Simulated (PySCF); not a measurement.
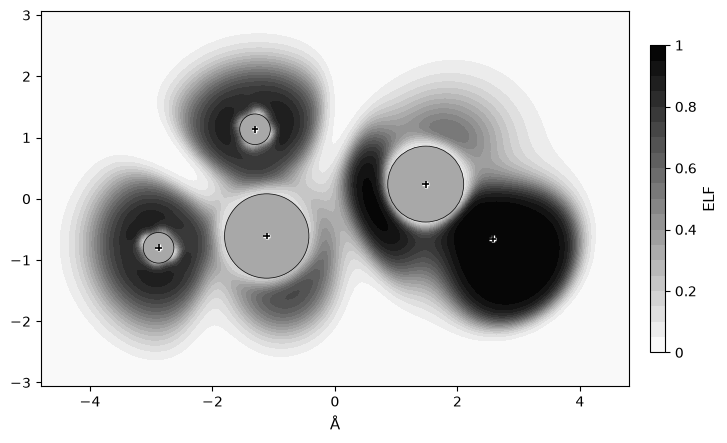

The electron localisation function on a plane through atoms (crosses mark nuclei in the plane; grey discs cover the cores).

All numbers below come from wB97M-D3(BJ)/def2-TZVPD, SCF density, gas phase (PySCF).

Candidates:
A. CH₃FNSi (charge −1)
B. F₂Se···PH₃ (SMILES F[Se]F.P)
C. H₂O···CN (SMILES O.[C-]#N) (charge −1)

Q: Which system is this?

A: Candidate B: F₂Se···PH₃ on the plane of atoms F1, Se2 and F3, which holds F, Se, P and H. P4···Se2 (2.73 Å): the ELF peaks at about 0.95 in the valence shell of P, 0.9 Å from its nucleus, and is about 0.45 at the midpoint. Se–F (1.75 Å): the ELF peaks at about 0.80 in the valence shell of F, 0.5 Å from its nucleus, and is about 0.45 at the midpoint.

Time and hardware: 3 timed runs behind this (inputs of 5 to 7 atoms) took 8.8 to 40 s of wall time each, on one thread of various AMD EPYC, Arm Neoverse and Intel Xeon processors. The hosts were shared, so the times are rough.
